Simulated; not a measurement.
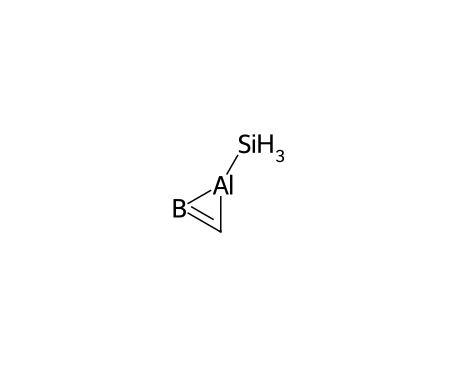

The picture comes from a calculation with the program.

Skeletal drawing of a molecule.

### Write the SMILES.

[SiH3][Al]1[B]=[CH]1

### Give the formula, hydrogens included.

CH4AlBSi.

The PBE0-D4/def2-TZVP relaxation behind this (8 atoms in its input) took 22 s of wall time on 2 threads of Intel Xeon Platinum 8488C. The host was shared, and the program was a development build.
